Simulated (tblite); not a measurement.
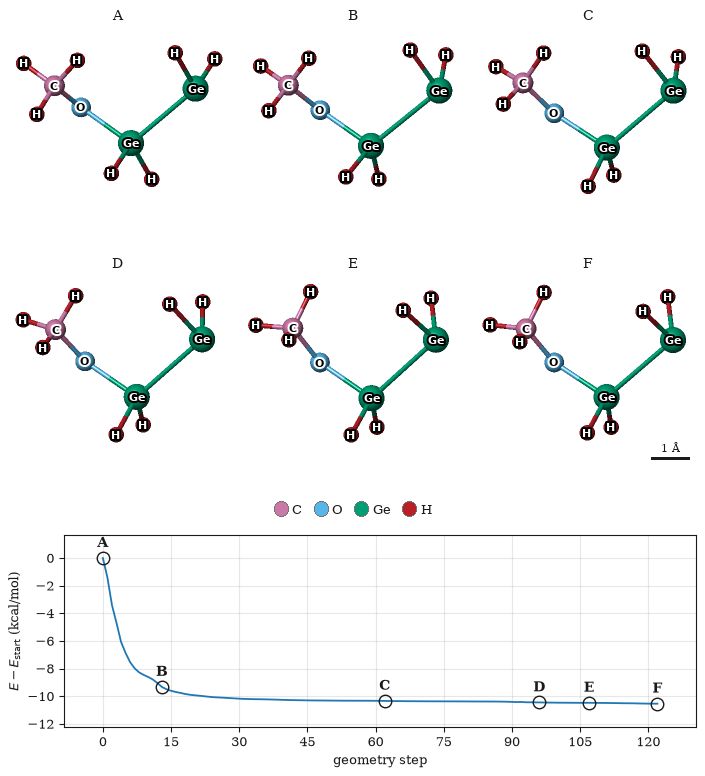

Frames of a relaxation of CH$_{7}$Ge$_{2}$O (multiplicity 2), marked on the history of the run. The picture is a ball-and-stick view, seen at a tilt.

These are results of GFN2-xTB geometry optimisation, gas phase in tblite 0.8.0, not measurements. 

> Describe the path.

Over 122 geometry steps the energy falls by 10.5 kcal/mol. The atom that moves furthest after the best rigid fit is an H atom (0.75 Å). Largest moves by element: H 0.75 Å, O 0.33 Å, Ge 0.24 Å, C 0.15 Å. Some distances before and after: Ge–Ge 2.386 → 2.485 Å, Ge–O 1.820 → 1.771 Å, Ge–H 1.534 → 1.571 Å, Ge–H 1.550 → 1.578 Å. Bond angles that change, for instance: C–O–Ge 106.8° → 128.0°, H–Ge–H 109.8° → 93.5°, Ge–Ge–H 109.1° → 122.1°. Among other motions, groups turn about C–O by about 20°. From step 0 to 13: a Ge atom moves most (0.27 Å), energy −9.32 kcal/mol. From step 13 to 62: an H atom moves most (0.33 Å), energy −1.01 kcal/mol. From step 62 to 96: an H atom moves most (0.31 Å), energy −0.11 kcal/mol. From step 96 to 107: an H atom moves most (0.37 Å), energy −0.03 kcal/mol. From step 107 to 122: an H atom moves most (0.14 Å), energy −0.06 kcal/mol.

| step | E − E(0), kcal/mol |
| --- | --- |
| 0 | 0.00 |
| 1 | -1.40 |
| 2 | -3.40 |
| 3 | -4.69 |
| 4 | -6.06 |
| 5 | -6.87 |
| 6 | -7.53 |
| 7 | -7.98 |
| 8 | -8.28 |
| 9 | -8.46 |
| 10 | -8.61 |
| 16 | -9.69 |
| 22 | -9.99 |
| 28 | -10.13 |
| 34 | -10.21 |
| 39 | -10.25 |
| 45 | -10.30 |
| 51 | -10.31 |
| 57 | -10.32 |
| 63 | -10.34 |
| 69 | -10.36 |
| 75 | -10.37 |
| 81 | -10.38 |
| 87 | -10.38 |
| 93 | -10.43 |
| 98 | -10.46 |
| 104 | -10.47 |
| 110 | -10.48 |
| 116 | -10.51 |
| 122 | -10.54 |

The GFN2-xTB geometry optimisation behind this (11 atoms in its input) took 0.32 s (wall time) on one thread of AMD EPYC 9B45, with a peak memory of 0.18 GiB. The host was shared with other jobs.
